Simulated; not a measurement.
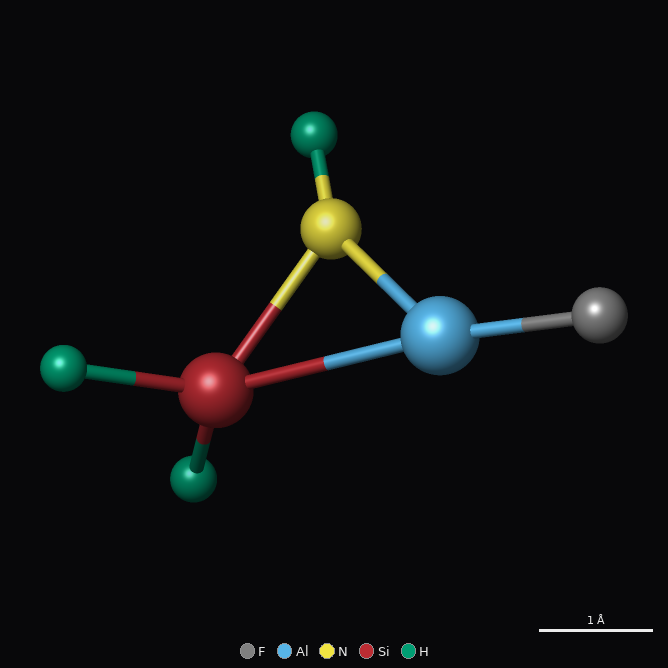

The structure as it stands in the input.

The calculation was set up as follows.

```yaml
crystal:
  periodic: [false, false, false]
  atoms:
    - {symbol: F, position_ang: [-0.255155, -2.719762, 1.375876]}
    - {symbol: Al, position_ang: [-0.277783, -1.260133, 0.623583]}
    - {symbol: N, position_ang: [0.911597, -0.081330, 0.072742]}
    - {symbol: Si, position_ang: [-0.572379, 0.749166, -0.424407]}
    - {symbol: H, position_ang: [1.869239, 0.218279, -0.036482]}
    - {symbol: H, position_ang: [-0.856947, 2.058494, 0.231581]}
    - {symbol: H, position_ang: [-0.757372, 0.967286, -1.888594]}
basis:
  gaussian: {orbitals: def2-SVP}
hamiltonian: {xc: {name: revPBE}, dispersion: d3bjatm}
md: {timestep: 0.5 fs, n_steps: 20, ensemble: nvt_langevin, temperature: 1500, initial_velocities: maxwell_boltzmann, friction: 0.01, seed: 300}
```

It was started with:

```sh
dft run in.yaml --threads 2 --pin off --events-out ev --progress --plain --max-ram 4352MiB
```

What the program printed (its end):

```
mean field -18719.33863243 eV, -687.9230063185 hartree, gradient 2.0e-5 eV, S^2 0.000000; 1 other end points of the search recorded, 0 dependent functions left out
the calculation of the forces begins
reference -18719.33868177 eV, -687.9230081316 hartree; 23, 23 occupied and 56, 56 virtual orbitals, 883 factors
md step    20: t =    10.00 fs  T =   846.2 K  F+E_penalty+E_count = -18719.64380601 eV  E_kin = 0.765683 eV  (29 SCF iters, 3 dispersion substeps)
Total energy: -18719.64385535 eV, -687.9342230536 hartree
Atom 0 at    -0.375979    -2.777403     1.261040 Å, force     0.080483    -1.136004     0.481859 eV/Å
Atom 1 at    -0.244179    -1.292897     0.582463 Å, force     0.012105     1.688319    -0.347920 eV/Å
Atom 2 at     0.940604     0.044149     0.177451 Å, force     1.024908    -1.545576     0.496830 eV/Å
Atom 3 at    -0.541488     0.764689    -0.396195 Å, force    -1.521832     1.635289    -2.490654 eV/Å
Atom 4 at     1.942802     0.167967    -0.018755 Å, force    -0.085074     0.416038     0.020342 eV/Å
Atom 5 at    -0.905308     2.258556    -0.070380 Å, force     0.246064    -0.807468     0.252406 eV/Å
Atom 6 at    -0.727531     0.876946    -2.061015 Å, force     0.243347    -0.250596     1.587136 eV/Å
Dipole moment:     0.289033    -0.105317     0.061477 e Å
```

Self-consistency was reached.

The run behind this (7 atoms in its input) needed 20 s (wall time) on 2 threads of Arm Neoverse V2. The host was shared with other jobs. The program was a development build.
